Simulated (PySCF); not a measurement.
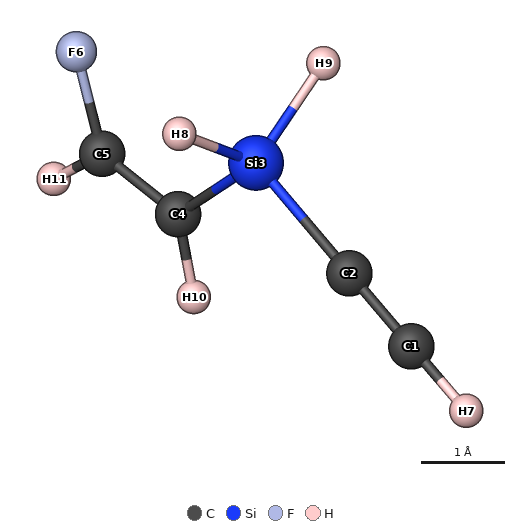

The structure (ball-and-stick view, seen at a tilt; atoms are numbered from 1 in the order of the input). Bond lengths as drawn: C–C 1.22 to 1.33 Å, C–F 1.33 Å, C–H 1.08 to 1.10 Å, C–Si 1.84 to 1.87 Å and H–Si 1.49 Å.

## Two runs on C4H5FSi

System: C4H5FSi.
Method of the first run: GIAO PBE0/6-31G* NMR shielding, non-relativistic, gas phase (PySCF 2.14.0).

The geometry comes from this level: PBE0-D3(BJ)/def2-SVP. Text and figures count atoms from 1; the logs count them from 0 in places.

### Input file, the first run
```
{"job": {"kind": "nmr", "xc": "PBE0", "basis": "6-31G*", "pop": true}, "charge": 0, "multiplicity": 1}
C      2.985047    -0.868915     0.555433
C      1.953528    -0.227660     0.481095
Si     0.398610     0.744385     0.367459
C     -1.022353    -0.445852     0.122534
C     -2.287394    -0.047117     0.029805
F     -2.627908     1.238948     0.106099
H      3.897765    -1.434624     0.620140
H      0.232517     1.532110     1.623393
H      0.510210     1.695172    -0.776824
H     -0.839219    -1.521413     0.047852
H     -3.162370    -0.690663    -0.112612
```

The first line tells a small driver script what to run in PySCF; the rest is the geometry in Å.

Launched with:
```bash
OMP_NUM_THREADS=1 python <driver script> task.json out
```

Hardware: 1 CPU thread, shared host.

### Output (the first run)
```
coarse grid: 10160 points
cycle   1  E = -544.2118527443  dE =  5.936e-01  |g| = 5.612e-01  |ddm| = 3.199e+00
cycle   2  E = -544.1731116704  dE =  3.874e-02  |g| = 7.096e-01  |ddm| = 1.025e+00
cycle   3  E = -544.2760737655  dE = -1.030e-01  |g| = 1.479e-01  |ddm| = 5.989e-01
cycle   4  E = -544.2811444663  dE = -5.071e-03  |g| = 5.866e-02  |ddm| = 1.582e-01
cycle   5  E = -544.2819226721  dE = -7.782e-04  |g| = 1.972e-02  |ddm| = 5.328e-02
cycle   6  E = -544.2820169883  dE = -9.432e-05  |g| = 4.241e-03  |ddm| = 1.759e-02
cycle   7  E = -544.2820201749  dE = -3.187e-06  |g| = 2.023e-03  |ddm| = 5.104e-03
final grid: 95224 points
cycle   8  E = -544.2388708937  dE = -1.782e-05  |g| = 5.109e-03  |ddm| = 1.548e-02
cycle   9  E = -544.2388672338  dE =  3.660e-06  |g| = 6.610e-03  |ddm| = 1.011e-02
cycle  10  E = -544.2388778615  dE = -1.063e-05  |g| = 1.115e-03  |ddm| = 5.533e-03
cycle  11  E = -544.2388781594  dE = -2.979e-07  |g| = 3.082e-04  |ddm| = 1.053e-03
cycle  12  E = -544.2388781780  dE = -1.857e-08  |g| = 1.633e-04  |ddm| = 3.377e-04
cycle  13  E = -544.2388781842  dE = -6.207e-09  |g| = 3.984e-05  |ddm| = 1.341e-04
cycle  14  E = -544.2388781845  dE = -3.165e-10  |g| = 1.189e-05  |ddm| = 4.186e-05
converged SCF energy = -544.2388781845

GIAO shielding tensors (ppm)
atom      isotropic    diamagn.    paramagn.     s11        s22        s33       span
  0 C      100.979     270.872    -169.893     25.453     26.530    250.954    225.501
  1 C      120.666     257.112    -136.446     34.179     39.353    288.466    254.287
  2 Si     472.259     884.622    -412.363    457.128    471.033    488.616     31.488
  3 C      101.796     259.768    -157.972      6.224    128.635    170.529    164.305
  4 C       39.249     247.913    -208.663    -68.010     88.555     97.203    165.213
  5 F      275.704     473.297    -197.593    156.802    282.374    387.936    231.133
  6 H       29.736      29.318       0.417     25.192     25.339     38.676     13.484
  7 H       26.989      29.145      -2.156     23.370     26.219     31.378      8.008
  8 H       26.999      29.802      -2.803     23.391     26.183     31.423      8.032
  9 H       27.547      30.736      -3.189     26.087     26.974     29.580      3.493
 10 H       25.002      26.629      -1.627     22.134     24.551     28.322      6.188
```

For the second run the input was changed thus:
```diff
-"basis": "6-31G*"
+"basis": "cc-pVTZ"
```

Predict how the results change.

The total energy of the second run is 82.3 kcal/mol lower, which measures the change of settings and not a stability. The HOMO goes from −7.52 to −7.78 eV. The LUMO goes from −0.29 to −0.68 eV. The dipole moment goes from 1.73 to 1.67 D. Of all shieldings, the largest change is that of Si3, by −39.8 ppm. The number of SCF iterations is the same. The basis functions go from 98 to 254.

### Output (the second run)
```
coarse grid: 10160 points
cycle   1  E = -544.3008224409  dE =  5.796e-01  |g| = 5.774e-01  |ddm| = 6.700e+00
cycle   2  E = -544.2552482445  dE =  4.557e-02  |g| = 7.465e-01  |ddm| = 1.813e+00
cycle   3  E = -544.3631336258  dE = -1.079e-01  |g| = 1.532e-01  |ddm| = 1.079e+00
cycle   4  E = -544.3680523933  dE = -4.919e-03  |g| = 6.860e-02  |ddm| = 2.544e-01
cycle   5  E = -544.3690845126  dE = -1.032e-03  |g| = 2.338e-02  |ddm| = 9.522e-02
cycle   6  E = -544.3692085801  dE = -1.241e-04  |g| = 4.574e-03  |ddm| = 3.317e-02
cycle   7  E = -544.3692120991  dE = -3.519e-06  |g| = 2.275e-03  |ddm| = 8.719e-03
final grid: 95224 points
cycle   8  E = -544.3700084768  dE = -4.801e-05  |g| = 5.308e-03  |ddm| = 1.019e-01
cycle   9  E = -544.3700040644  dE =  4.412e-06  |g| = 6.734e-03  |ddm| = 1.963e-02
cycle  10  E = -544.3700149772  dE = -1.091e-05  |g| = 1.367e-03  |ddm| = 1.073e-02
cycle  11  E = -544.3700154027  dE = -4.256e-07  |g| = 3.902e-04  |ddm| = 2.259e-03
cycle  12  E = -544.3700154284  dE = -2.562e-08  |g| = 2.366e-04  |ddm| = 6.493e-04
cycle  13  E = -544.3700154421  dE = -1.371e-08  |g| = 3.861e-05  |ddm| = 2.983e-04
cycle  14  E = -544.3700154423  dE = -2.565e-10  |g| = 2.002e-05  |ddm| = 6.949e-05
converged SCF energy = -544.3700154423

GIAO shielding tensors (ppm)
atom      isotropic    diamagn.    paramagn.     s11        s22        s33       span
  0 C       85.151     258.952    -173.800      2.366      3.438    249.650    247.284
  1 C      103.889     262.976    -159.087      8.762     14.090    288.815    280.053
  2 Si     432.456     889.633    -457.176    419.535    424.941    452.893     33.358
  3 C       86.754     253.862    -167.108    -21.498    120.059    161.701    183.199
  4 C       18.803     245.979    -227.176    -97.936     73.568     80.777    178.713
  5 F      262.221     472.427    -210.205    141.448    259.109    386.106    244.657
  6 H       29.203      29.895      -0.692     24.371     24.478     38.760     14.389
  7 H       26.434      28.458      -2.025     22.998     25.568     30.735      7.737
  8 H       26.444      29.165      -2.722     23.006     25.539     30.786      7.780
  9 H       26.294      31.418      -5.123     24.878     25.067     28.939      4.061
 10 H       24.181      28.038      -3.857     21.351     23.268     27.923      6.572
```

### The two runs side by side

| quantity | the first run | the second run |
| --- | --- | --- |
| outcome | converged | converged |
| total energy (hartree) | −544.238878 | −544.370015 |
| HOMO (eV) | −7.52 | −7.78 |
| LUMO (eV) | −0.29 | −0.68 |
| dipole moment (D) | 1.73 | 1.67 |
| shielding of C1 (ppm) | 101.0 | 85.2 |
| shielding of C2 (ppm) | 120.7 | 103.9 |
| shielding of Si3 (ppm) | 472.3 | 432.5 |
| shielding of C4 (ppm) | 101.8 | 86.8 |
| shielding of C5 (ppm) | 39.2 | 18.8 |
| shielding of F6 (ppm) | 275.7 | 262.2 |
| shielding of H10 (ppm) | 27.5 | 26.3 |
| SCF iterations | 14 | 14 |
| basis functions | 98 | 254 |
| wall time (shared host) | 8.2 s | 31 s |

Hardware for the timed runs behind this: one thread of Arm Neoverse V1. The machines were shared with other jobs.
